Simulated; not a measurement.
**Single-point calculation of LiH**

- system: LiH (F-43m, 2 atoms in the cell)
- method: DFT, r2SCAN, plane waves, PAW, no spin polarisation

The structure was built on a prototype by a generator. The geometry comes from this level: r2SCAN. It belongs to a series of runs on one base structure; here: basis.ecutwfc = 750. Figures and captions count atoms from 1; the log counts them from 0 in places.

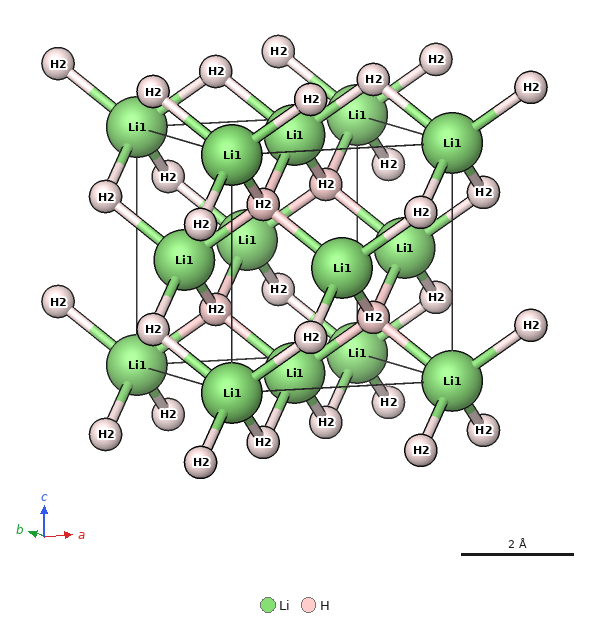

**Figure 1.** The structure as given in the input (ball-and-stick view of the cell 4 times as large as that of the calculation, set on its symmetry axes, seen slightly off an axis; neighbours outside the cell are drawn fainter; atoms are numbered from 1 in the order of the input).

The input
```yaml
crystal:
  lattice:
    - [0.0, 2.1451220099, 2.1451220099]
    - [2.1451220099, 0.0, 2.1451220099]
    - [2.1451220099, 2.1451220099, 0.0]
  atoms:
    - { symbol: Li, position: [0.0, 0.0, 0.0] }
    - { symbol: H, position: [0.25, 0.25, 0.25] }
kpoints:
  mp_grid: { grid: [8, 8, 8] }
hamiltonian:
  xc: r2scan
scf:
  occupations: { method: fixed }
  n_extra_bands: 4
output:
  forces: true
  stress: true
  eigenvalues: true
basis:
  ecutwfc: 750
```

Run as:
```bash
dft run input.yaml --threads 4 --pin off --max-ram 3686MiB --backend cpu --events-out ev --progress --plain --runs-dir out
```

Output
```
scf.n_extra_bands = 4 over 2 filled bands (N_el = 4.0): the run solves 6 bands
Engine: dft, aarch64-unknown-linux-gnu
Pseudopotentials: kind: paw
Pseudopotential: Li, paw, valence charge 3, recommended cutoff 500 eV (meta_gga), Li.paw
Pseudopotential: H, paw, valence charge 1, recommended cutoff 500 eV (meta_gga), H.paw
Functional definition: r2SCAN
  parameter k0 = 0.174
  parameter k1 = 0.065
  parameter a1 = 4.9479
  exchange = r2scan_x(k0 = k0, k1 = k1, a1 = a1)
  correlation = r2scan_c
Crystal: 2 atoms, lattice volume = 19.742 Å³
Basis set: ecut = 750 eV, 941 PW (Γ), exchange–correlation on 120×120×120 points (64 copies of the dense FFT grid, shifted against one another)
Bands: 6, of which v1, the nominal top of the filled ones, is band 2 counted from 1 (1 counted from 0)
Symmetry: 24 space group operations
Space group: F-43m (ITA 216), of the structure as read, at distance tolerance 2.7e-5 Å
k-points: 29 of 512 (time reversal used)
Non-local potential: Li, projectors of the file, l = 0: 3, l = 1: 2, l = 2: 1
Non-local potential: H, projectors of the file, l = 0: 2, l = 1: 1
PAW form: soft (Blöchl's): semilocal exchange-correlation on the pseudo side does not see the compensation charge
PAW one-centre angular grid: Li, 302 points (default); XC on 327 of its mesh's 2665 points in the sphere
PAW one-centre angular grid: H, 302 points (default); XC on 160 Gauss nodes
Initial density: superposition of atomic densities (neutral atoms: chi_scale 0, normalization atom), corrected by the library's trained network
Initial wavefunctions: pseudopotential atomic-orbital guess
Functional: x = r2scan, c = r2scan; τ floored in thin density (d = 2e-4 eV/Å³)
SCF iter   1: F=—  HF=-221.908101 eV  |F-HF|=—  |Δ(HF+E_count)|=         —  Δρ=2.47e-3  dr2=6.41e-4  dr2_τ=2.03e-3  ethr=1.77e-3  ⟨swp⟩=3.9  Hψ=1286  notcnv=0  defer=35
preconditioner: auto → none  [insulator: Δε(μ)=4.581 eV  Ē_g=13.711 eV  n_scr=0 (ndim 8)  ℏωp=11.8 eV  f_vac=0.000  ε∞_Penn≈1.7]
SCF iter   2: F=—  HF=-221.915740 eV  |F-HF|=—  |Δ(HF+E_count)|=   7.64e-3  Δρ=1.72e-3  dr2=5.48e-4  dr2_τ=1.06e-5  ethr=1.60e-5  ⟨swp⟩=3.0  Hψ=614  notcnv=0  defer=50
SCF iter   3: F=—  HF=-221.916052 eV  |F-HF|=—  |Δ(HF+E_count)|=   3.12e-4  Δρ=7.73e-4  dr2=1.02e-4  dr2_τ=2.11e-6  ethr=1.37e-5  ⟨swp⟩=2.0  Hψ=270  notcnv=0  defer=50
SCF iter   4: F=—  HF=-221.916037 eV  |F-HF|=—  |Δ(HF+E_count)|=   1.51e-5  Δρ=2.64e-4  dr2=1.15e-5  dr2_τ=2.66e-7  ethr=2.55e-6  ⟨swp⟩=2.0  Hψ=240  notcnv=0  defer=50
SCF iter   5: F=—  HF=-221.916037 eV  |F-HF|=—  |Δ(HF+E_count)|=   1.94e-7  Δρ=1.91e-5  dr2=7.84e-8  dr2_τ=8.68e-10  ethr=2.88e-7  ⟨swp⟩=2.2  Hψ=254  notcnv=0  defer=40
SCF iter   6: F=-221.916037 eV  HF=-221.916037 eV  |F-HF|=4.29e-10  |Δ(HF+E_count)|=   1.67e-8  Δρ=4.34e-6  dr2=4.16e-9  dr2_τ=3.72e-11  ethr=1.96e-9  ⟨swp⟩=3.8  Hψ=940  notcnv=0
SCF 1 converged in 6 iterations: F = -221.916037 eV  dr2 = 4.16e-9
  greatest PAW one-centre occupation: 0.999 electrons in one spin orbital (limit 2), on the Li atom at site 0 (counted from 0), in its partial waves of l = 0
```

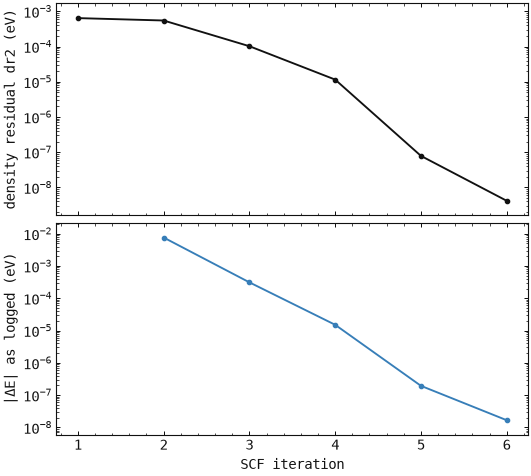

**Figure 2.** Convergence of the self-consistent field: density residual dr2 and size of the energy change against the SCF iteration. The residual falls at every step.

```
SCF converged after 6 iterations
Free energy (F): -221.916037 eV
Harris-Foulkes:  -221.916037 eV  (|F-HF|=4.29e-10)
Internal energy: -221.916037 eV  (E = F + TS)
E sigma→0 (E₀):  -221.916037 eV
Fermi energy:    -1.405580 eV
--- Per-component energies (eV) ---
  E_band       = -97.307382
  E_kinetic    = 36.060728
  E_local      = -139.457125  (includes V_loc(G=0)·N_el)
  E_nonlocal   = -31.721818
  E_hartree    = 40.466930
  E_xc         = -19.867452
  E_vxc        = -27.874211  (∫ρ·V_xc dr)
  E_paw        = -22.380030  (= ΣΔE_a)
  E_vpaw       = -16.643546  (= ΣTr[D̂ρ^β])
  E_aug_tail   = -0.000025  (compensation charges beyond the density's cutoff)
  E_vtau       = 1.394892  (kinetic-family band-sum trace: ∫τ·v_τ [+ j·A + Jᵃ·Aᵃ] dr)
  E_ewald      = -85.017244
  E_smearing   = -0.000000  (= −TS)
  E_closure    = -0.000000  (closes the sum)
  Σ components = -221.916037   (vs F -221.916037, Δ=0.00e0)
--- Forces (eV/Å), atoms counted from 1 ---
  atom   1  Li    -0.00000000     0.00000000    -0.00000000
  atom   2  H      0.00000000    -0.00000000     0.00000000
  max |Σ_I F_I| component: 1.45e-16 eV/Å
--- Stress (GPa, compression-positive) ---
        0.043028      -0.000000       0.000000
        0.000000       0.043028      -0.000000
        0.000000      -0.000000       0.043028
  P = ⅓ Tr σ = 0.0430 GPa (0.430 kbar)
--- Band table (eV; the first three rows and the last of 29) ---
  k-point 0: bands = ["-46.0212", "-5.1846", "12.6683", "17.2750", "17.2750", "17.2750"]
  k-point 1: bands = ["-46.0179", "-4.9294", "11.0369", "15.6092", "16.2924", "16.2924"]
  k-point 2: bands = ["-46.0099", "-4.1910", "7.5933", "15.3096", "15.3096", "15.5779"]
  k-point 28: bands = ["-45.9912", "-1.4056", "5.6502", "6.0688", "10.3032", "17.9224"]
```

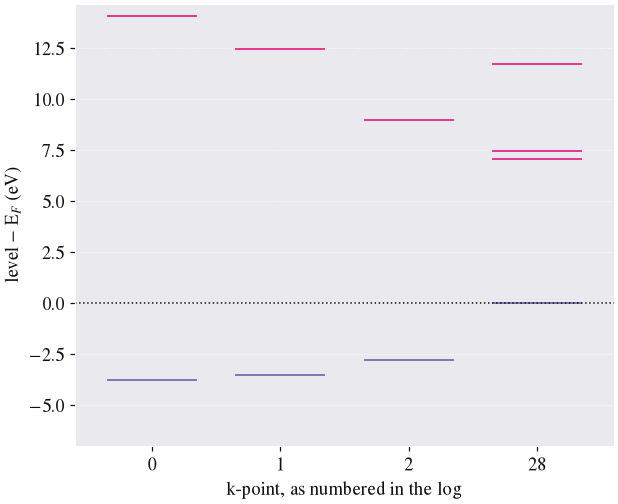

**Figure 3.** Kohn–Sham levels near the Fermi level (dotted) at the few k-points that the log prints; levels within 0.02 eV of each other stand side by side. Among these points the highest filled and lowest empty levels are 7.06 eV apart; the gap on the full mesh, 4.72 eV, has an edge at a point that isn't printed.

Summary

| quantity | value |
| --- | --- |
| outcome | converged |
| space group (tolerance 0.01 Å) | F-43m (216) |
| electrons treated | 4 |
| free energy | −221.9160 eV |
| Fermi energy | −1.406 eV |
| gap on the k-point mesh | 4.72 eV |
| pressure | 0.04 GPa |
| largest force (length of the vector) | under 0.001 eV/Å |
| hardware | 4 threads of Arm Neoverse N1, 16 GiB of memory available, shared host |
| wall time | 1 s (CPU time 3.4 s) |
| peak memory | 0.28 GiB |

Settings chosen away from the usual ones: basis.ecutwfc = 750.
